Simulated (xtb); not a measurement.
# Molecular dynamics, with input and output: CH7AsSSi (part 1 of 2)

The run: molecular dynamics of CH7AsSSi. Method and program: GFN2-xTB (xtb 6.7.1).

The geometry was optimised with GFN2-xTB.

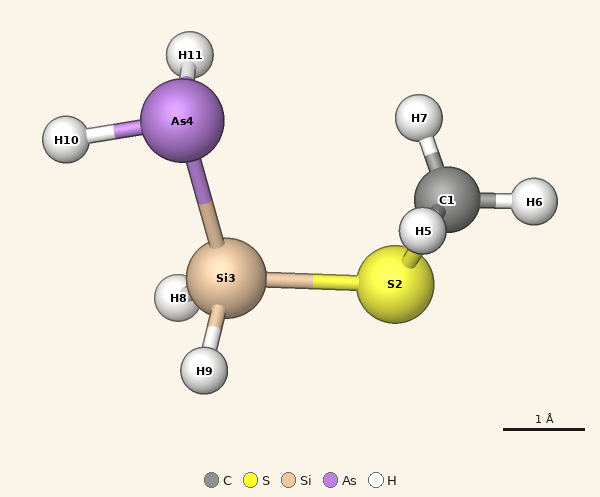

*The structure as given in the input (ball-and-stick view, seen at a tilt; atoms are numbered from 1 in the order of the input).*

The input (struc.tmol):
```
$coord
      0.471562257139      3.470803281316      1.007753147740  c
     -1.995097253335      1.477633548629      2.339178586107  s
     -1.833525669679     -1.688526984137     -0.224612847173  si
      2.176057427029     -2.087296990955     -2.011934713105  as
      0.066556154109      3.862411226123     -0.969505090978  h
      0.471052031085      5.219404658955      2.077980641161  h
      2.299229775832      2.536881733265      1.203547671513  h
     -2.779787129325     -3.758740850926      1.340118178540  h
     -3.696304299768     -1.166320066858     -2.220900627966  h
      1.549575422193     -4.694136385354     -2.908496375673  h
      3.270700181980     -3.172113170058      0.366852532574  h
$end
```

File .CHRG:
```
0
```

File .UHF:
```
0
```

File xcontrol:
```
$md
   temp=200
   time=0.2
   step=0.1
   dump=20
   hmass=1
   shake=0
   nvt=false
$end
```

Hardware: 1 thread of Intel Xeon @ 2.70GHz, 189 GiB of memory available, shared host.

Run as:
```bash
xtb struc.tmol --gfn 2 --md --input xcontrol > struc.out 2> xtb.err
```

The program's output:
```
* xtb version 6.7.1
   ID    Z sym.   atoms
    1    6 c      1
    2   16 s      2
    3   14 si     3
    4   33 as     4
    5    1 h      5-11

           -------------------------------------------------
          |                Calculation Setup                |
           -------------------------------------------------

          program call               : xtb struc.tmol --gfn 2 --md --input xcontrol
          coordinate file            : struc.tmol
          omp threads                :                     1

           -------------------------------------------------
          |                 G F N 2 - x T B                 |
           -------------------------------------------------

      * Hamiltonian:
        H0-scaling (s, p, d)           1.850000    2.230000    2.230000
        zeta-weighting                 0.500000
      * Dispersion:
        s8                             2.700000
        a1                             0.520000
        a2                             5.000000
        s9                             5.000000
      * Repulsion:
        kExp                           1.500000    1.000000
        rExp                           1.000000
      * Coulomb:
        alpha                          2.000000
        third order                    shell-resolved
        anisotropic                    true
        a3                             3.000000
        a5                             4.000000
        cn-shift                       1.200000
        cn-exp                         4.000000
        max-rad                        5.000000

          ...................................................
          :                      SETUP                      :
          :.................................................:
          :  # basis functions                  41          :
          :  # atomic orbitals                  38          :
          :  # shells                           18          :
          :  # electrons                        26          :
          :  max. iterations                   250          :
          :  Hamiltonian                  GFN2-xTB          :
          :  restarted?                      false          :
          :  GBSA solvation                  false          :
          :  PC potential                    false          :
          :  electronic temp.          300.0000000     K    :
          :  accuracy                    1.0000000          :
          :  -> integral cutoff          0.2500000E+02      :
          :  -> integral neglect         0.1000000E-07      :
          :  -> SCF convergence          0.1000000E-05 Eh   :
          :  -> wf. convergence          0.1000000E-03 e    :
          :  Broyden damping             0.4000000          :
          :  net charge                          0          :
          :  unpaired electrons                  0          :
          ...................................................

 iter      E             dE          RMSdq      gap      omega  full diag
   1    -13.0062018 -0.130062E+02  0.842E+00    4.55       0.0  T
   2    -13.1208460 -0.114644E+00  0.579E+00    3.65       1.0  T
   3    -13.1680517 -0.472058E-01  0.292E+00    4.21       1.0  T
   4    -13.1690324 -0.980656E-03  0.115E+00    3.94       1.0  T
   5    -13.1710985 -0.206611E-02  0.617E-01    4.03       1.0  T
   6    -13.1711099 -0.113558E-04  0.247E-01    4.04       1.0  T
   7    -13.1711432 -0.333025E-04  0.795E-02    4.02       1.0  T
   8    -13.1711418  0.140709E-05  0.982E-02    4.03       1.0  T
   9    -13.1711540 -0.122725E-04  0.321E-02    4.02       1.0  T
  10    -13.1711545 -0.442431E-06  0.858E-03    4.02       3.5  T
  11    -13.1711546 -0.144584E-06  0.411E-03    4.02       7.3  T
  12    -13.1711546 -0.149661E-07  0.258E-03    4.02      11.7  T
  13    -13.1711546 -0.543486E-08  0.646E-04    4.02      46.7  T
  14    -13.1711546 -0.358378E-09  0.334E-04    4.02      90.2  T

   *** convergence criteria satisfied after 14 iterations ***

         #    Occupation            Energy/Eh            Energy/eV
      -------------------------------------------------------------
         1        2.0000           -0.7453925             -20.2832
       ...           ...                  ...                  ...
         7        2.0000           -0.4722138             -12.8496
         8        2.0000           -0.4549251             -12.3791
         9        2.0000           -0.4482811             -12.1983
        10        2.0000           -0.4324677             -11.7680
        11        2.0000           -0.4090022             -11.1295
        12        2.0000           -0.3877679             -10.5517
        13        2.0000           -0.3625538              -9.8656 (HOMO)
        14                         -0.2147775              -5.8444 (LUMO)
        15                         -0.2035575              -5.5391
        16                         -0.1967977              -5.3551
        17                         -0.1789540              -4.8696
        18                         -0.1488540              -4.0505
       ...                                ...                  ...
        38                          1.2594802              34.2722
      -------------------------------------------------------------
                  HL-Gap            0.1477763 Eh            4.0212 eV
             Fermi-level           -0.2886656 Eh           -7.8550 eV

 SCC (total)                   0 d,  0 h,  0 min,  0.011 sec
 SCC setup                      ...        0 min,  0.000 sec (  1.125%)
 Dispersion                     ...        0 min,  0.000 sec (  0.420%)
 classical contributions        ...        0 min,  0.000 sec (  0.165%)
 integral evaluation            ...        0 min,  0.002 sec ( 14.668%)
 iterations                     ...        0 min,  0.006 sec ( 53.956%)
 molecular gradient             ...        0 min,  0.003 sec ( 28.383%)
 printout                       ...        0 min,  0.000 sec (  1.076%)

         :::::::::::::::::::::::::::::::::::::::::::::::::::::
         ::                     SUMMARY                     ::
         :::::::::::::::::::::::::::::::::::::::::::::::::::::
         :: total energy             -13.071249525940 Eh    ::
         :: gradient norm              0.000090159106 Eh/a0 ::
         :: HOMO-LUMO gap              4.021197538083 eV    ::
         ::.................................................::
         :: SCC energy               -13.171142110676 Eh    ::
         :: -> isotropic ES            0.019239215705 Eh    ::
         :: -> anisotropic ES          0.000279553608 Eh    ::
         :: -> anisotropic XC          0.004704983650 Eh    ::
         :: -> dispersion             -0.008495214362 Eh    ::
         :: repulsion energy           0.099892584736 Eh    ::
         :: add. restraining           0.000000000000 Eh    ::
         :: total charge               0.000000000000 e     ::
         :::::::::::::::::::::::::::::::::::::::::::::::::::::

           -------------------------------------------------
          |                Property Printout                |
           -------------------------------------------------

    * Orbital Energies and Occupations

         #    Occupation            Energy/Eh            Energy/eV
      -------------------------------------------------------------
         1        2.0000           -0.7453925             -20.2832
         2        2.0000           -0.6796871             -18.4952
         3        2.0000           -0.6066739             -16.5084
         4        2.0000           -0.5952479             -16.1975
         5        2.0000           -0.5050502             -13.7431
         6        2.0000           -0.5030540             -13.6888
         7        2.0000           -0.4722138             -12.8496
         8        2.0000           -0.4549251             -12.3791
         9        2.0000           -0.4482811             -12.1983
        10        2.0000           -0.4324677             -11.7680
        11        2.0000           -0.4090022             -11.1295
        12        2.0000           -0.3877679             -10.5517
        13        2.0000           -0.3625538              -9.8656 (HOMO)
        14                         -0.2147775              -5.8444 (LUMO)
        15                         -0.2035575              -5.5391
        16                         -0.1967977              -5.3551
        17                         -0.1789540              -4.8696
        18                         -0.1488540              -4.0505
        19                         -0.1275837              -3.4717
        20                         -0.0750683              -2.0427
        21                         -0.0555272              -1.5110
        22                         -0.0288259              -0.7844
        23                         -0.0253643              -0.6902
        24                          0.0258759               0.7041
       ...                                ...                  ...
        38                          1.2594802              34.2722
      -------------------------------------------------------------
                  HL-Gap            0.1477763 Eh            4.0212 eV
             Fermi-level           -0.2886656 Eh           -7.8550 eV

     #   Z          covCN         q      C6AA      α(0)
     1   6 c        3.745    -0.038    21.327     6.588
     2  16 s        1.845    -0.372   157.380    21.115
     3  14 si       3.635     0.467    98.476    19.034
     4  33 as       2.870     0.015   213.850    26.801
     5   1 h        0.925     0.047     2.361     2.403
     6   1 h        0.925     0.063     2.159     2.298
     7   1 h        0.924     0.050     2.315     2.379
     8   1 h        0.919    -0.071     4.655     3.374
     9   1 h        0.916    -0.083     5.018     3.504
    10   1 h        0.972    -0.046     3.984     3.119
    11   1 h        0.972    -0.032     3.663     2.991

 Mol. C6AA /au·bohr⁶  :       2950.840804
 Mol. C8AA /au·bohr⁸  :     135550.020546
 Mol. α(0) /au        :         93.606373

Wiberg/Mayer (AO) data.
largest (>0.10) Wiberg bond orders for each atom
```

Run time: the xtb run behind this (11 atoms in its input) took 26 s on one thread of Intel Xeon at 2.7 GHz. The machine was shared with other jobs.
